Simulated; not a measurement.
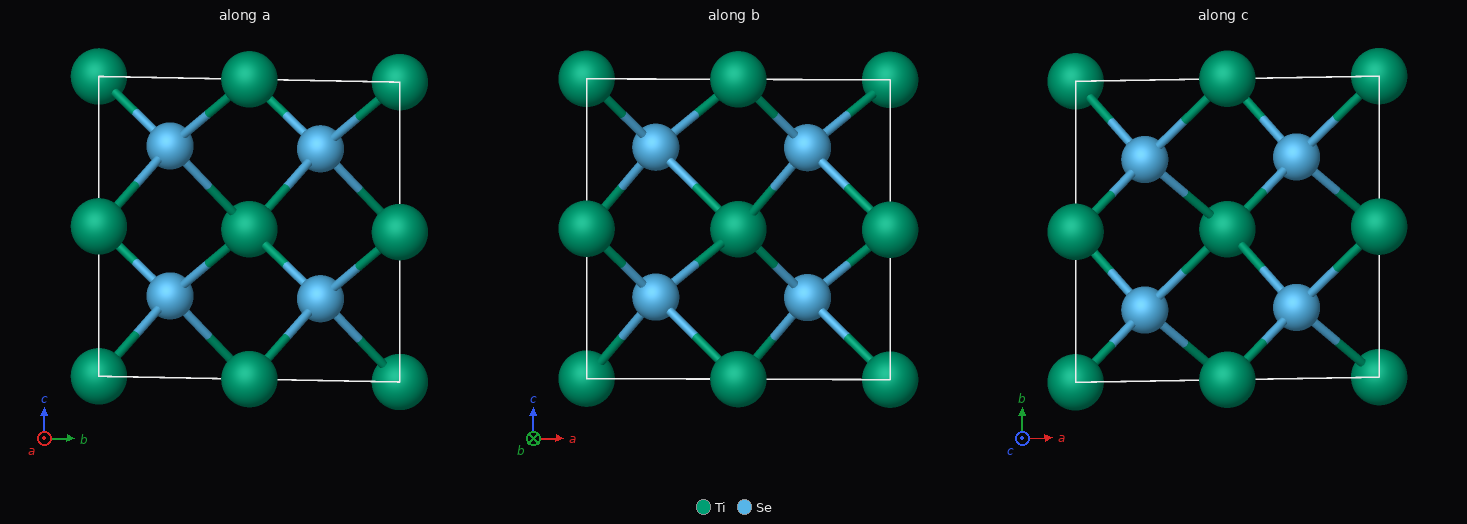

A ball-and-stick rendering, viewed along the a axis, along the b axis and along the c axis. One drawn cell (a repeat of the simulation cell) is framed, with atoms on its boundary repeated.

Lattice parameters: a = 5.817 Å, b = 5.768 Å, c = 5.745 Å, α = 91.09°, β = 90.21°, γ = 89.02°. Put a along x and b in the xy plane.

Set out the cell and atoms as a POSCAR file, with free fractional coordinates to two decimals.

```
Ti Se
1.0
     5.817    0.000    0.000
     0.098    5.767    0.000
    -0.022   -0.109    5.744
Ti Se
4 4
Direct
  0.00 0.00 0.50
  0.00 0.50 0.00
  0.50 0.00 0.00
  0.50 0.50 0.50
  0.23 0.24 0.27
  0.23 0.74 0.77
  0.73 0.24 0.77
  0.73 0.74 0.27
```

Its origin is a structure type filled with these elements by a generator (whether the compound takes this form wasn't checked). The cell was then strained or its atoms displaced on purpose. It was run through an electronic-structure code as a DFT input.

At this level of theory the run's own cell isn't at rest (forces up to 1.6 eV/Å), so its distances can differ from those at equilibrium, the more so the softer the solid.

The PBE single point behind this (2 atoms in its input) took 2.6 min of wall time on 2 threads of Arm Neoverse V2, with a peak memory of 2.3 GiB. Launch command: `dft run input.yaml --threads 2 --pin off --max-ram 2662MiB --backend cpu --events-out ev --progress --plain --runs-dir out`. The host was shared, so the time is rough. The program was a development build.
